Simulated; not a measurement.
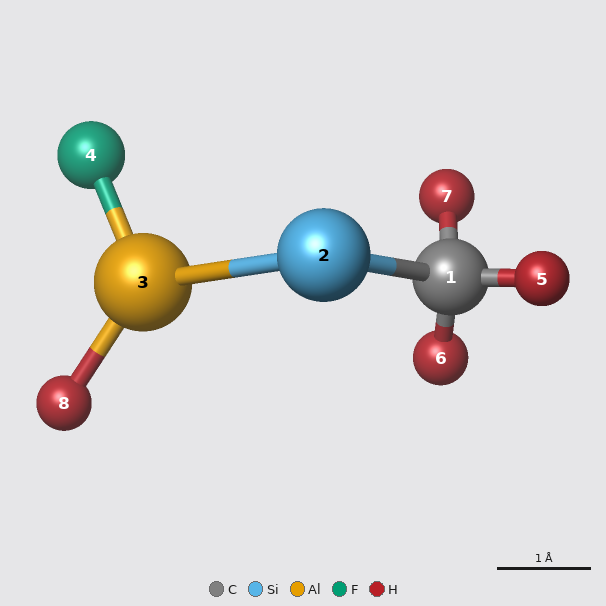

The view is orthographic, and the bar gives the scale. The computed structure is the end point of a PBE0-D4/def2-TZVP optimisation. No frequency run is at hand to confirm it as a minimum.

Reconstruct the coordinates (Å) as seen: x to the right, y up, z towards the viewer, origin at the mean of the atomic positions.

```xyz
8
CH4AlFSi
C    1.50  -0.01   0.17
Si   0.12   0.22   1.46
Al  -1.84  -0.07  -0.08
F   -2.40   1.31  -0.82
H    2.49  -0.03   0.63
H    1.39  -0.89  -0.48
H    1.45   0.86  -0.50
H   -2.70  -1.38  -0.38
```

Cost: the PBE0-D4/def2-TZVP run behind this (8 atoms in its input) took 42 s (wall time) on 2 threads of AMD EPYC 7B13. The host was shared with other jobs. The program was a development build.
